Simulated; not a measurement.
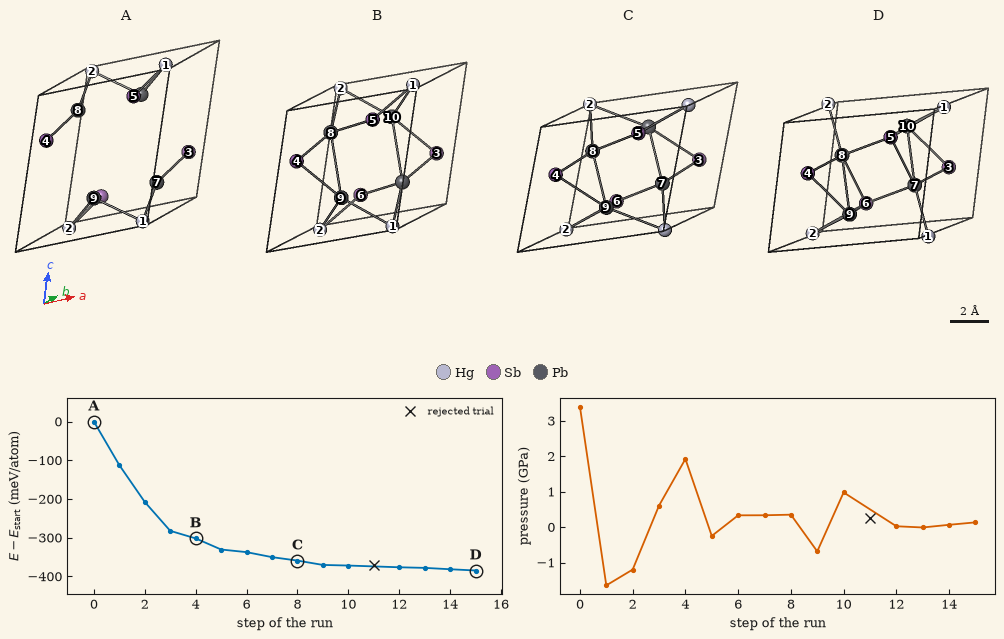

Frames of a relaxation of solid HgSb2Pb2 (built on the NbSe2Cl2-2 type type), marked on the history of the run. A ball-and-stick model of the cell of the calculation, seen slightly off an axis.

These are results of DFT, PBEsol, plane waves, PAW, not measurements.

Input
```yaml
crystal:
  lattice:
    - [7.12873744, 0.0, 0.0]
    - [3.5571592, 6.40081538, 0.0]
    - [3.00261398, 2.21478801, 7.62165787]
  atoms:
    - { symbol: Hg, position: [0.87171492, 0.25729411, 3.304e-05] }
    - { symbol: Hg, position: [0.12828508, 0.74270589, 0.99996696] }
    - { symbol: Sb, position: [0.9259814, 0.88897452, 0.31994081] }
    - { symbol: Sb, position: [0.0740186, 0.11102548, 0.68005919] }
    - { symbol: Sb, position: [0.73074947, 0.04773805, 0.86103423] }
    - { symbol: Sb, position: [0.26925053, 0.95226195, 0.13896577] }
    - { symbol: Pb, position: [0.84789437, 0.50810495, 0.20782276] }
    - { symbol: Pb, position: [0.15210563, 0.49189505, 0.79217724] }
    - { symbol: Pb, position: [0.42863205, 0.348871, 0.20862704] }
    - { symbol: Pb, position: [0.57136795, 0.651129, 0.79137296] }
kpoints:
  mp_grid: { grid: [4, 4, 4] }
hamiltonian:
  xc: pbesol
scf:
  occupations: { method: fermi_dirac, width: 0.03 }
relax:
  f_tol: 0.01
  cell: {}
  max_steps: 120
output:
  write_density: true
  write_potential: true
  elf: true
  volumetric_format: npy
```

Command:
```bash
dft run input.yaml --threads 4 --pin off --max-ram 4608MiB --backend cpu --events-out ev --progress --plain --runs-dir out
```

Q: Describe the path.

A: The run was cut off at its time limit before the relaxation converged, so the last structure is only a point on the way. The largest moves relative to the cell, 1.14 Å, are those of Pb7 and Pb8. Pb7 goes roughly along [−2 0 3]. Largest moves by element: Pb 1.14 Å, Sb 0.93 Å, Hg 0.81 Å. The volume changes by −18.4 %, with a 7.129 → 7.996 Å (+12.2 %), b 7.323 → 6.402 Å (−12.6 %), c 8.486 → 6.996 Å (−17.6 %), α 66.4° → 67.9°, β 69.3° → 77.4°, γ 60.9° → 58.8°. Near-neighbour distances that change, for instance: Sb5–Pb7 5.225 → 3.154 Å, Sb3–Sb5 4.749 → 3.163 Å, Hg1–Pb9 2.915 → 4.326 Å, Pb7–Pb10 4.974 → 3.610 Å. Bonds break, among them: Sb3–Sb6 (2.54 → 3.77 Å), Sb4–Sb5 (2.54 → 3.77 Å). Bond angles that change, for instance: Hg1–Pb8–Hg2 107.9° → 61.3°, Pb7–Hg2–Pb8 72.1° → 118.7°, Sb3–Hg2–Pb8 148.0° → 178.8°. The space group stays P-1 (No. 2). The energy falls by 385 meV per atom in 14 accepted moves (15 points after the start). Largest force component: 3.2 eV/Å at the start, 0.23 eV/Å at the end. Pressure: 3.40 GPa at the start and 0.13 GPa at the end. The line search rejected the trial step at point 11 of the run. From step 0 to 4: Sb atoms move most (0.59 Å), volume −18.9 %, energy −302 meV per atom. From step 4 to 8: Hg and Pb atoms move most (0.44 Å), volume −0.3 %, energy −57.3 meV per atom. From step 8 to 15: Sb and Pb atoms move most (0.51 Å), volume +0.9 %, energy −25.6 meV per atom.

The PBEsol relaxation behind this (10 atoms in its input) was stopped at its time limit after 5.7 min of wall time on 4 threads of Arm Neoverse V1, with a peak memory of 1.5 GiB. The host was shared with other jobs. The program was a development build.
